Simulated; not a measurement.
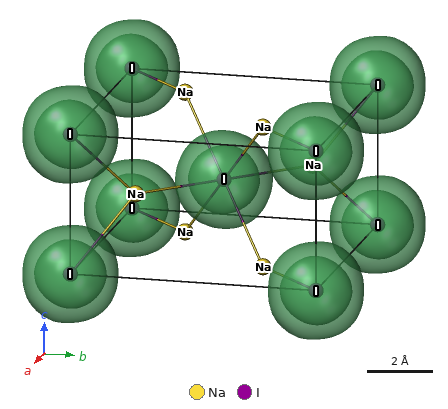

The picture shows: Na₂I. Isosurface of the electron localisation function at 0.7 (green), seen slightly off an axis. Core shells and regions of very low density are left out. Sticks mark near contacts.

Space group P4₂/mnm; started from the rutile_136 prototype, which need not be the ambient phase.

Method: DFT PBE, scalar-relativistic, plane waves, PAW.

In a PAW calculation such maps are meaningful between the atoms, not at the nuclei.

```
CELL_PARAMETERS angstrom
7.82562 0.00000 0.00000
0.00000 7.82562 0.00000
0.00000 0.00000 4.47899
ATOMIC_POSITIONS crystal
Na 0.28854 0.28854 0.00000
Na 0.21146 0.78854 0.50000
Na 0.71146 0.71146 0.00000
Na 0.78854 0.21146 0.50000
I 0.00000 0.00000 0.00000
I 0.50000 0.50000 0.50000
```

Question: Identify the bonds, lone pairs and shells in this picture.

Answer: The surface consists of two regions wrapped around I (the valence shell of each), counted in one cell of 6 atoms. Any copies at cell faces, edges or corners count once.

Values along some short contacts:
Na–I (3.19 Å): the ELF peaks at about 0.75 in the valence shell of I, 1.3 Å from its nucleus, and is about 0.60 at the midpoint. Na–I (3.24 Å): the ELF peaks at about 0.80 in the valence shell of I, 1.3 Å from its nucleus, and is about 0.60 at the midpoint.

Cost: the PBE cell relaxation behind this (6 atoms in its input) took 2.3 min of wall time on one thread of Intel Xeon Platinum 8488C (Sapphire Rapids), with a peak memory of 0.77 GiB. The command was `dft run input.yaml --threads 1 --pin off --max-ram 2560MiB --backend cpu --events-out ev --progress --plain --runs-dir out`. The host was shared, and the program was a development build.
